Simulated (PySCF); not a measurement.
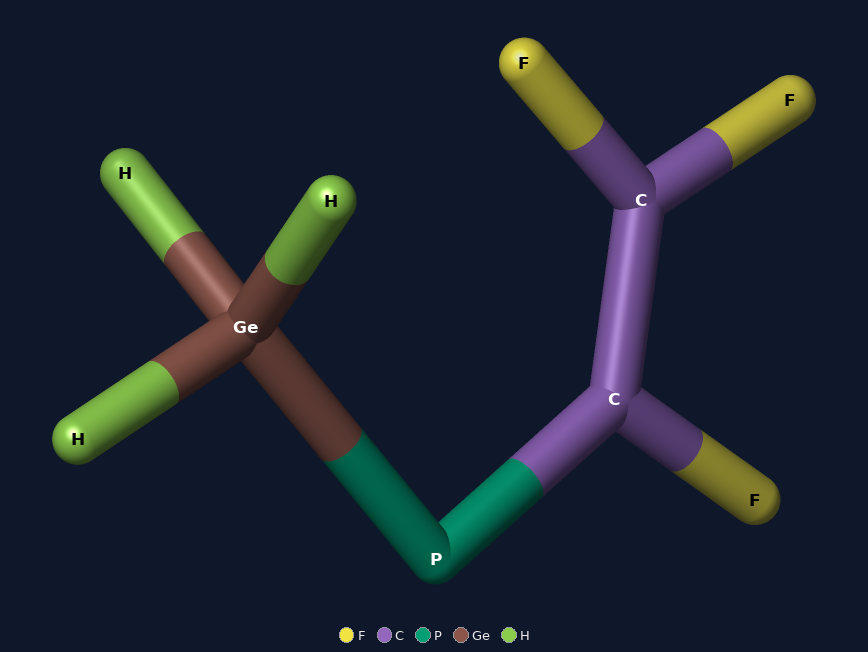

State: charge −1, singlet. The computed structure is the end point of a GFN2-xTB optimisation. No frequency run is at hand to confirm it as a minimum. Method: B3LYP/def2-SVPD, gas phase (PySCF 2.14.0).

Predict the main results.

The species is C2H3F3GeP(-) (`FC(F)=C(F)[P-][GeH3]`).
- HOMO energy (Kohn–Sham orbital): −0.24 eV
- mean static polarisability: 103.9 bohr³

The geometry is semi-empirical. Around Ge, P such bond lengths and angles can be off by a tenth of an ångström or more and by several degrees, and values that hang on the shape move with them.

Time and hardware: the TDDFT B3LYP/def2-SVPD run behind this (10 atoms in its input) needed 70 s of wall time on one thread (processor not recorded).
